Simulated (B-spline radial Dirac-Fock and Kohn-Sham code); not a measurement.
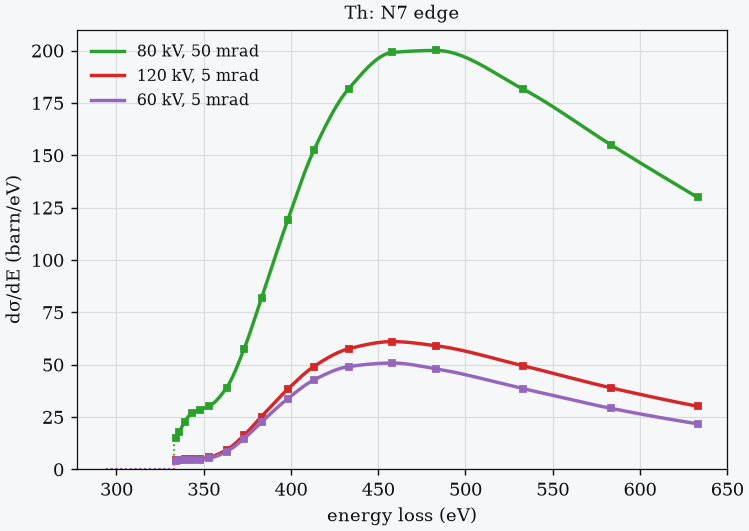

Figure. Energy-differential cross section of an inner-shell edge in electron energy loss, for the beam voltage and collection angle in the key. Species: neutral Th, N7 (4f7/2) edge at 333.1 eV. Level of theory: the first Born approximation on oscillator strengths in a Dirac–Hartree–Slater potential with a Latter tail, continuum alone (no white lines or fine structure); calculated with a B-spline radial atomic code.

The spectrum shows a delayed maximum about 150 eV above the edge: 15 b/eV just above threshold, 200 b/eV at most and 130 b/eV 300 eV higher, for 80 kV, 50 mrad. Integrated over the first 100 eV that is 8920 b. For 120 kV, 5 mrad the peak is 61 b/eV. For 60 kV, 5 mrad the peak is 51 b/eV.
